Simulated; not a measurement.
# Zone-centre vibrations of PtSe₂

A single layer of PtSe₂ with a hexagonal cell, 2.6 Å from its lowest to its highest nuclei, with a = 3.700 Å in the plane. Zone-centre modes computed with PBEsol by linear response (a plane-wave cutoff of 420 eV and 12 × 12 × 1 k-points). Each line is drawn with a width of 10 cm⁻¹, chosen for the plot; the lines are those of transverse modes.

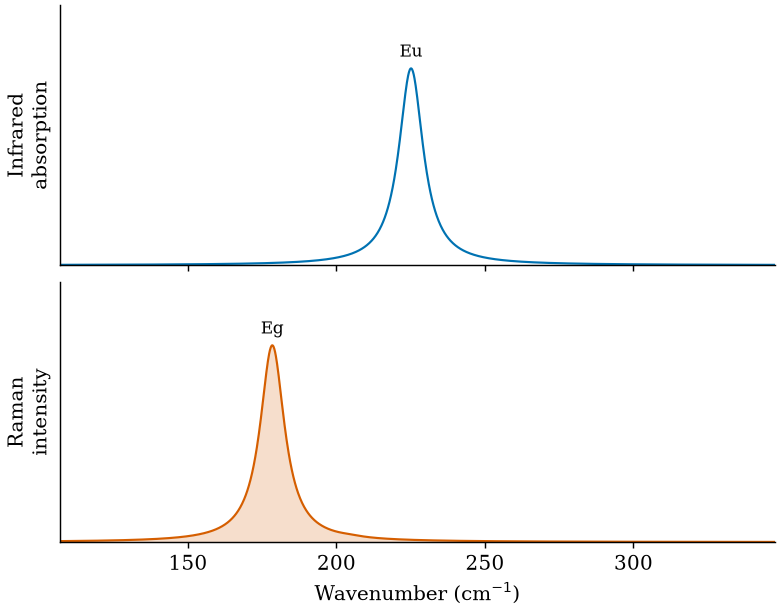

Of the 9 modes at the zone centre three are acoustic. The other 6 lie at four frequencies. Only the Eu mode at 225.1 cm⁻¹ shows in the infrared spectrum. Only the Eg mode at 178.4 cm⁻¹ shows in the Raman spectrum. No mode appears in both spectra, as must be in a crystal with inversion symmetry. The mode at 230 cm⁻¹ has next to no strength in either spectrum.

Run time: 22 min on 4 threads of Arm Neoverse V1, shared host (DFPT phonons and Raman tensors, PBEsol, PtSe2, 3 atoms, k-mesh 12×12×1, cutoff 420 eV).
